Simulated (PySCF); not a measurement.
**Run report: CH7B, geometry relaxation**

- system: CH7B
- method: RKS PBE0-D4/def2-TZVP, density fitting (PySCF 2.14.0)

The geometry is a transition state displaced along its imaginary mode. The reaction was set up to form B1–C6 and H2–H5 and to break B1–H2 and H5–C6 (atoms counted from 1 in the order of the input); sticks are drawn by distance alone.

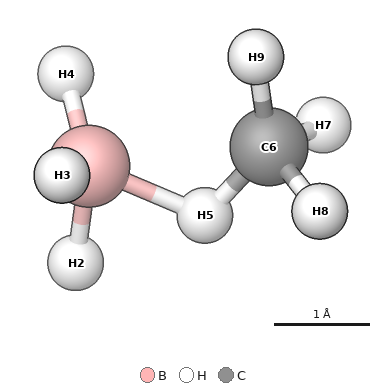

Figure 1. The structure as given in the input (ball-and-stick view, seen at a tilt; atoms are numbered from 1 in the order of the input).

Results in brief

| quantity | value |
| --- | --- |
| outcome | converged |
| total energy | −1824.3717 eV |
| largest force (length of the vector) at the end | 0.007 eV/Å |
| hardware | 4 threads of AMD EPYC, 163 GiB of memory available, shared host |
| wall time | 1.8 min (CPU time 6.6 min) |
| peak memory | 1 GiB |

Input
```python
import json, numpy as np
from pyscf import gto, scf, dft, mp, cc
EV, BOHR = 27.211386245988, 0.529177210903
mol = gto.M(atom="""
B -0.530462 -0.108400 -0.860853
H -0.515771 0.991622 -1.302632
H 0.185614 -0.865262 -1.459411
H -1.601298 -0.421812 -0.414537
H 0.162432 0.693563 -0.017490
C 0.457833 0.019681 0.774481
H 0.011013 0.561002 1.602166
H 1.528348 0.184641 0.713936
H 0.302291 -1.055036 0.964340
""", basis="def2-tzvp", charge=0, spin=0, max_memory=7225, verbose=0)
def mean_field(mol, dm=None):
    mf = dft.RKS(mol, xc="pbe0").density_fit()
    mf.conv_tol = 1e-9; mf.grids.level = 4
    mf.kernel(dm0=dm)
    if not mf.converged: mf = mf.newton().run(mf.mo_coeff, mf.mo_occ)
    assert mf.converged
    return mf
def d4(mol):
    from pyscf.dispersion.dftd4 import DFTD4Dispersion
    real = gto.M(atom=[(mol.atom_pure_symbol(i), mol.atom_coord(i)) for i in range(9)], unit='B', charge=mol.charge, spin=None, basis='def2-svp', verbose=0)
    r = DFTD4Dispersion(real, xc="pbe0", atm=True).get_dispersion(grad=True); return r["energy"], r["gradient"]
def energy_and_gradient(mol, dm=None):
    mf = mean_field(mol, dm); e, g = d4(mol)
    return mf, (mf.e_tot + e) * EV, (mf.nuc_grad_method().kernel()[:9] + g) * EV / BOHR
out = {}
# rational-function steps on a BFGS-updated Hessian; the first Hessian (eV/A^2) comes from GFN2-xTB
H = np.load("h0.npy"); x = mol.atom_coords(unit="A").ravel(); dm = old = None; trust = 0.2; steps = []
for it in range(90):
    mol.set_geom_(x.reshape(-1, 3), unit="A"); mf, e, g = energy_and_gradient(mol, dm); g = g.ravel(); dm = mf.make_rdm1()
    print(f"relax step {it + 1}: E = {e:.6f} eV, largest force component {abs(g).max():.4f} eV/A", flush=True); steps.append([e, x.reshape(-1, 3).tolist(), (-g).reshape(-1, 3).tolist()])
    if abs(g).max() < 0.008: out['converged'] = True; break
    if old is not None:
        s, z = x - old[0], g - old[1]
        if s @ z > 1e-8: H = H + np.outer(z, z) / (s @ z) - np.outer(H @ s, H @ s) / (s @ H @ s)
        trust = max(0.03, trust / 2) if e > old[2] + 1e-4 else min(0.35, trust * 1.3)
    w, V = np.linalg.eigh(H); w = np.maximum(abs(w), 0.08); f = V.T @ g; M = np.diag(np.append(w, 0.0)); M[-1, :-1] = M[:-1, -1] = f
    dx = V @ (-f / (w - np.linalg.eigvalsh(M)[0])); big = np.linalg.norm(dx.reshape(-1, 3), axis=1).max(); dx *= min(1, trust / big)
    old = (x, g, e); x = x + dx
out.update(energy=e, forces=steps[-1][2], positions=steps[-1][1], steps=steps)
out['s2'] = mf.spin_square()[0]; out['nelec'] = mol.nelec
print(f"Total energy {out['energy']:.6f} eV, <S^2> {out['s2']:.4f}")
json.dump(out, open("out.json", "w"), default=float)
```

Launched with:
```bash
OMP_NUM_THREADS=4 python run.py
```

Log
```
relax step 1: E = -1823.925727 eV, largest force component 2.4794 eV/A
relax step 2: E = -1824.251216 eV, largest force component 0.6969 eV/A
relax step 3: E = -1824.315480 eV, largest force component 0.5476 eV/A
relax step 4: E = -1824.336421 eV, largest force component 0.6255 eV/A
relax step 5: E = -1824.360605 eV, largest force component 0.1930 eV/A
relax step 6: E = -1824.366544 eV, largest force component 0.1904 eV/A
relax step 7: E = -1824.370264 eV, largest force component 0.0580 eV/A
relax step 8: E = -1824.371254 eV, largest force component 0.0272 eV/A
relax step 9: E = -1824.371333 eV, largest force component 0.0836 eV/A
relax step 10: E = -1824.371512 eV, largest force component 0.0299 eV/A
relax step 11: E = -1824.371599 eV, largest force component 0.0094 eV/A
relax step 12: E = -1824.371654 eV, largest force component 0.0071 eV/A
```

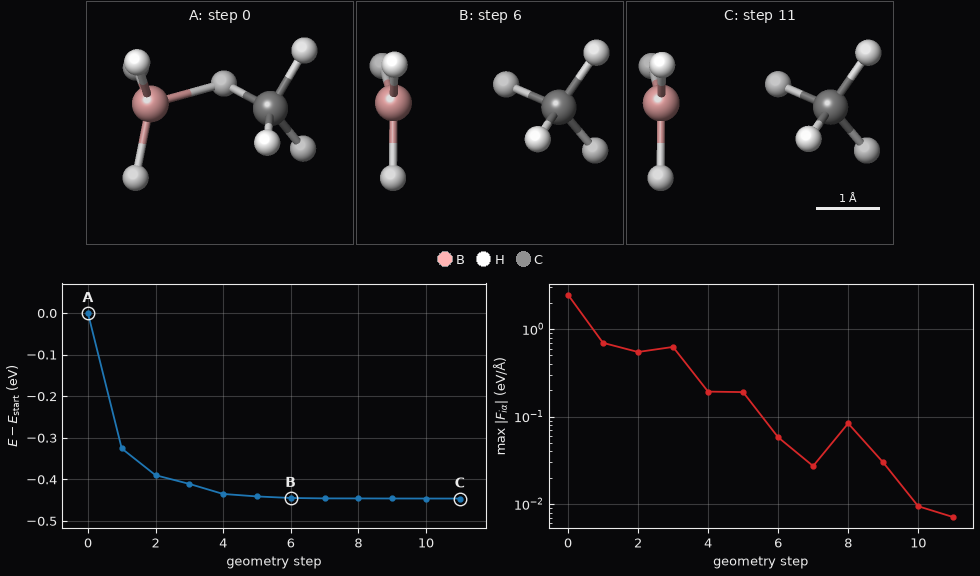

Figure 2. Frames of the relaxation (ball-and-stick view, seen at a tilt) above the curves, on which the letters mark them (the first geometry is step 0 here and step 1 in the log).

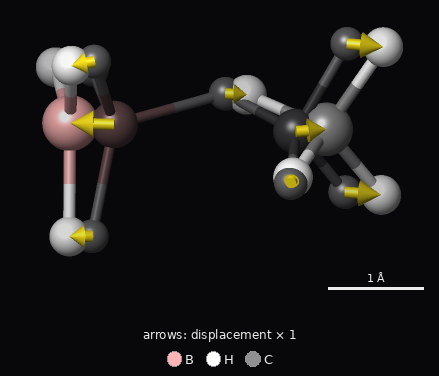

Figure 3. Start (faint) and end (solid) with the displacements as yellow arrows, at true length (ball-and-stick view, seen at a tilt). The two geometries are laid on each other by the best rigid fit. The atom that moves furthest after the best rigid fit is B1 (0.46 Å). By element the largest moves are B 0.46 Å, H 0.39 Å, C 0.32 Å. Among the contacts that change: B1–H5 1.354 → 1.968 Å, H5–C6 1.081 → 1.101 Å, C6–H9 1.102 → 1.088 Å, B1–H2 1.186 → 1.196 Å. Bonds break: B1–H5 (1.35 → 1.97 Å). Among the angles that change: H5–C6–H9 134.1° → 112.0°, H5–C6–H7 97.8° → 107.3°, H2–B1–H3 113.0° → 119.6°. The energy falls by 0.446 eV in 11 geometry steps. Largest force component: 2.5 eV/Å at the start, 0.0071 eV/Å at the end. (Atoms are counted from 1 in the order of the input.)

```
Total energy -1824.371654 eV, <S^2> 0.0000
```

Trajectory as extended XYZ (Å, eV, eV/Å), 12 frames, from step=1 to step=12
```
9
Properties=species:S:1:pos:R:3:forces:R:3 step=1 energy=-1823.92573
B    -0.5305   -0.1084   -0.8609   -0.4314  -0.5736  -0.4897
H    -0.5158    0.9916   -1.3026   -0.1946   0.5422  -0.5628
H     0.1856   -0.8653   -1.4594   -0.1943  -0.0070   0.0985
H    -1.6013   -0.4218   -0.4145    0.1646  -0.0945  -0.1102
H     0.1624    0.6936   -0.0175   -0.5890   1.0072  -1.4306
C     0.4578    0.0197    0.7745    1.0274  -1.6541   2.4794
H     0.0110    0.5610    1.6022    0.1131   0.0717   0.3232
H     1.5283    0.1846    0.7139    0.2621   0.0382   0.2480
H     0.3023   -1.0550    0.9643   -0.1579   0.6698  -0.5557
9
Properties=species:S:1:pos:R:3:forces:R:3 step=2 energy=-1824.25122
B    -0.5996   -0.1127   -0.9773   -0.2510  -0.0738  -0.3988
H    -0.5822    0.9989   -1.4193   -0.0859   0.1573  -0.2135
H     0.1472   -0.8905   -1.4803    0.0010  -0.1394  -0.0190
H    -1.6112   -0.4540   -0.4520   -0.0656  -0.1230   0.0204
H     0.1579    0.6455   -0.0040    0.2909   0.4396   0.3115
C     0.5317    0.0605    0.8835   -0.2166  -0.6969  -0.0783
H     0.0901    0.5650    1.7322   -0.1113   0.0631   0.1821
H     1.6051    0.1892    0.8460    0.2198  -0.0198  -0.0121
H     0.2611   -1.0017    0.8711    0.2187   0.3930   0.2076
9
Properties=species:S:1:pos:R:3:forces:R:3 step=3 energy=-1824.31548
B    -0.6366   -0.1549   -1.0230   -0.1519  -0.1933  -0.1780
H    -0.6506    0.9418   -1.5121   -0.0365  -0.0062  -0.0598
H     0.1316   -0.9633   -1.4628   -0.0517   0.0957   0.0172
H    -1.6154   -0.5302   -0.4414    0.0703   0.0655  -0.0539
H     0.1805    0.7045    0.0104    0.1616  -0.0936   0.3139
C     0.5516    0.1077    0.8976    0.1223   0.5476  -0.0233
H     0.1097    0.6033    1.7632    0.0517  -0.0258  -0.0650
H     1.6361    0.2246    0.8706   -0.0871   0.0089   0.0139
H     0.2933   -0.9335    0.8974   -0.0787  -0.3989   0.0350
9
Properties=species:S:1:pos:R:3:forces:R:3 step=4 energy=-1824.33642
B    -0.6698   -0.1073   -1.1003   -0.0839  -0.0823  -0.1096
H    -0.6422    1.0104   -1.5272   -0.0127   0.0324  -0.0358
H     0.1036   -0.9111   -1.5239    0.0175   0.0138  -0.0446
H    -1.6358   -0.4796   -0.5071   -0.0403   0.0276  -0.0107
H     0.2326    0.7183    0.0932    0.0176   0.1192  -0.0215
C     0.5671    0.0811    0.9355    0.0582  -0.5830   0.3444
H     0.1343    0.5206    1.8431    0.0908  -0.1244  -0.2547
H     1.6628    0.1411    0.9494   -0.2977  -0.0288  -0.0298
H     0.2477   -0.9735    0.8372    0.2506   0.6255   0.1624
9
Properties=species:S:1:pos:R:3:forces:R:3 step=5 energy=-1824.36061
B    -0.7190   -0.1659   -1.1594   -0.0145  -0.0886   0.0154
H    -0.7010    0.9467   -1.6003   -0.0149  -0.0102  -0.0212
H     0.0861   -0.9655   -1.5314   -0.0085   0.0292  -0.0570
H    -1.6538   -0.5342   -0.5140   -0.0326   0.0358  -0.0432
H     0.2271    0.6884    0.0969    0.0220   0.1930  -0.0423
C     0.6009    0.1307    0.9721   -0.0732  -0.1516  -0.0578
H     0.1649    0.5946    1.8512   -0.0200   0.0615   0.0864
H     1.6825    0.2188    0.9632    0.1056   0.0308   0.0158
H     0.3128   -0.9135    0.9218    0.0361  -0.0998   0.1038
9
Properties=species:S:1:pos:R:3:forces:R:3 step=6 energy=-1824.36654
B    -0.7317   -0.1645   -1.1825    0.0138   0.1904  -0.0647
H    -0.7028    0.9564   -1.6083   -0.0050  -0.0447   0.0108
H     0.0731   -0.9501   -1.5650    0.0687  -0.1036  -0.0515
H    -1.6705   -0.5182   -0.5463   -0.1118  -0.0606   0.0543
H     0.2401    0.6942    0.1175   -0.0153   0.0294  -0.0387
C     0.6053    0.1180    0.9855    0.0360   0.0778   0.0308
H     0.1751    0.5827    1.8691   -0.0135   0.0288   0.0578
H     1.6885    0.2084    0.9841    0.0647   0.0093   0.0123
H     0.3238   -0.9268    0.9462   -0.0375  -0.1269  -0.0111
9
Properties=species:S:1:pos:R:3:forces:R:3 step=7 energy=-1824.37026
B    -0.7561   -0.1745   -1.2193    0.0079  -0.0278   0.0391
H    -0.7268    0.9443   -1.6412   -0.0013   0.0080  -0.0056
H     0.0620   -0.9632   -1.5873   -0.0385   0.0039  -0.0116
H    -1.6888   -0.5310   -0.5631    0.0140  -0.0054  -0.0432
H     0.2511    0.6999    0.1347    0.0144  -0.0133   0.0294
C     0.6206    0.1303    1.0057    0.0273   0.0580   0.0267
H     0.1940    0.5925    1.8947   -0.0074   0.0055  -0.0059
H     1.7059    0.2198    1.0099    0.0034   0.0049  -0.0106
H     0.3394   -0.9177    0.9664   -0.0197  -0.0339  -0.0181
9
Properties=species:S:1:pos:R:3:forces:R:3 step=8 energy=-1824.37125
B    -0.7662   -0.1766   -1.2389    0.0232  -0.0074  -0.0023
H    -0.7301    0.9447   -1.6540    0.0033   0.0000   0.0061
H     0.0503   -0.9669   -1.6044   -0.0127   0.0007  -0.0092
H    -1.6984   -0.5337   -0.5864   -0.0206  -0.0089  -0.0009
H     0.2611    0.7009    0.1503    0.0057   0.0160   0.0026
C     0.6285    0.1337    1.0210    0.0099  -0.0247   0.0148
H     0.2006    0.5937    1.9106   -0.0026  -0.0001  -0.0058
H     1.7145    0.2195    1.0282   -0.0154  -0.0027  -0.0058
H     0.3417   -0.9149    0.9746    0.0092   0.0272   0.0005
9
Properties=species:S:1:pos:R:3:forces:R:3 step=9 energy=-1824.37133
B    -0.7773   -0.1780   -1.2449   -0.0836   0.0220   0.0410
H    -0.7449    0.9465   -1.6518    0.0076  -0.0019   0.0103
H     0.0344   -0.9643   -1.6198    0.0435  -0.0414  -0.0205
H    -1.7067   -0.5400   -0.5864    0.0297   0.0109  -0.0266
H     0.2653    0.7040    0.1591   -0.0011   0.0121  -0.0031
C     0.6386    0.1348    1.0251   -0.0236  -0.0209   0.0141
H     0.2144    0.5901    1.9197    0.0086  -0.0172  -0.0226
H     1.7235    0.2221    1.0261    0.0177   0.0035   0.0030
H     0.3548   -0.9148    0.9742    0.0011   0.0329   0.0045
9
Properties=species:S:1:pos:R:3:forces:R:3 step=10 energy=-1824.37151
B    -0.7765   -0.1823   -1.2553    0.0183  -0.0077  -0.0299
H    -0.7342    0.9419   -1.6617    0.0064  -0.0007   0.0129
H     0.0383   -0.9734   -1.6235   -0.0058   0.0078   0.0081
H    -1.7109   -0.5402   -0.6067   -0.0144  -0.0059   0.0178
H     0.2708    0.7073    0.1649   -0.0025   0.0027  -0.0082
C     0.6365    0.1384    1.0338   -0.0019  -0.0086  -0.0110
H     0.2082    0.5963    1.9239    0.0020   0.0009   0.0112
H     1.7224    0.2217    1.0421   -0.0056  -0.0041   0.0052
H     0.3477   -0.9094    0.9842    0.0035   0.0157  -0.0061
9
Properties=species:S:1:pos:R:3:forces:R:3 step=11 energy=-1824.37160
B    -0.7756   -0.1809   -1.2518    0.0059   0.0008  -0.0081
H    -0.7337    0.9440   -1.6565    0.0033  -0.0041   0.0074
H     0.0388   -0.9713   -1.6212   -0.0028   0.0004   0.0009
H    -1.7093   -0.5391   -0.6011   -0.0055  -0.0037   0.0038
H     0.2696    0.7074    0.1624   -0.0023   0.0094  -0.0074
C     0.6356    0.1371    1.0303    0.0065  -0.0062   0.0058
H     0.2086    0.5936    1.9221    0.0003  -0.0017   0.0002
H     1.7216    0.2198    1.0384   -0.0065  -0.0030   0.0007
H     0.3467   -0.9103    0.9791    0.0010   0.0082  -0.0033
9
Properties=species:S:1:pos:R:3:forces:R:3 step=12 energy=-1824.37165
B    -0.7747   -0.1806   -1.2489   -0.0046  -0.0020   0.0036
H    -0.7328    0.9449   -1.6514    0.0010  -0.0002   0.0019
H     0.0389   -0.9705   -1.6203    0.0010  -0.0026  -0.0018
H    -1.7086   -0.5399   -0.5982    0.0017   0.0001  -0.0029
H     0.2692    0.7104    0.1616    0.0014   0.0055  -0.0003
C     0.6350    0.1369    1.0278   -0.0009  -0.0019   0.0071
H     0.2086    0.5908    1.9213    0.0010  -0.0027  -0.0043
H     1.7209    0.2182    1.0361    0.0003  -0.0002  -0.0009
H     0.3455   -0.9101    0.9737   -0.0010   0.0040  -0.0024
```
